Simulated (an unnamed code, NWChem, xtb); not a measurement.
Computed against measured: dipole moment

6 molecules of light elements (H to F); the dipole moment in D, computed less measured. Shapes, held fixed at every level: PBE0-D4/def2-TZVP. No vibrational averaging. Dipoles are compared by magnitude; molecules under 1 D, whose direction can flip, are left out. Programs: unnamed code, NWChem 7.3.0, xtb 6.7.1. Measured values: NIST CCCBDB.

Levels: A = GFN0-xTB; B = HF/def2-SVP; C = PBE-D4/def2-TZVPP; D = PBE0/def2-SVP; E = B3LYP-D4/def2-TZVPP.

```tsv
molecule	measured	A	B	C	D	E
CH2F2 (difluoromethane)	1.97	+0.37	+0.30	-0.25	-0.11	-0.10
C2H4O (oxirane)	1.89	-0.34	+0.47	-0.19	+0.04	-0.02
C2H3F3 (1,1,1-trifluoroethane)	2.32	+0.22	+0.26	-0.18	-0.11	-0.03
C2H7N (SMILES CNC)	1.03	+0.44	+0.06	-0.16	-0.07	-0.10
C3H6O (propylene oxide)	2.01	-0.30	+0.37	-0.25	-0.04	-0.09
C3H6O (acetone)	2.88	+0.15	+0.40	-0.02	-0.01	+0.11
```

Problem. Which level does best on this set, which worst, and which err to one side?

Solution. 
```tsv
level	kind	mean error	mean absolute error	worst case
GFN0-xTB	semi-empirical	+0.090	0.303	C2H7N
HF/def2-SVP	Hartree–Fock	+0.310	0.310	C2H4O
PBE-D4/def2-TZVPP	GGA	-0.175	0.175	CH2F2
PBE0/def2-SVP	global hybrid	-0.050	0.063	CH2F2
B3LYP-D4/def2-TZVPP	global hybrid	-0.038	0.075	C3H6O (acetone)
```

On this set PBE0/def2-SVP has the smallest mean absolute error and HF/def2-SVP the largest. Without C2H4O the largest would be that of GFN0-xTB. GFN0-xTB is too high in 4 of 6; HF/def2-SVP is too high in 6 of 6; PBE-D4/def2-TZVPP is too low in 6 of 6; PBE0/def2-SVP is too low in 5 of 6; B3LYP-D4/def2-TZVPP is too low in 5 of 6. The levels differ in basis as well as in method. The smallest two are near a tie. The largest two are near a tie. The set is small.

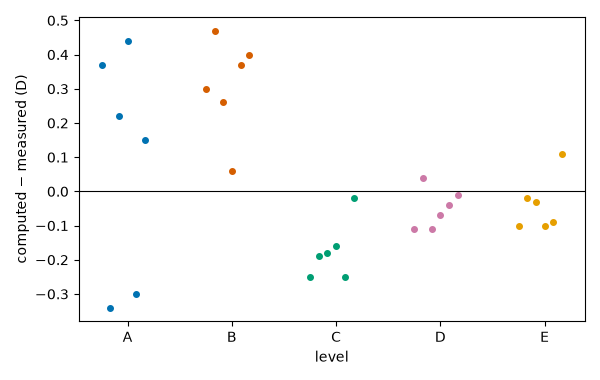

Errors of each level, one point a molecule.

Time and hardware: timed runs behind this, on various AMD EPYC, Arm Neoverse and Intel Xeon processors (where recorded). Among them: PBE0-D4/def2-TZVP vibrational analysis in the unnamed code (6 runs, 5 to 10 atoms), 7 s to 3.2 min each on 2 threads. Each time covers all that its run computed. Some hosts were shared, and the unnamed code was a development build.
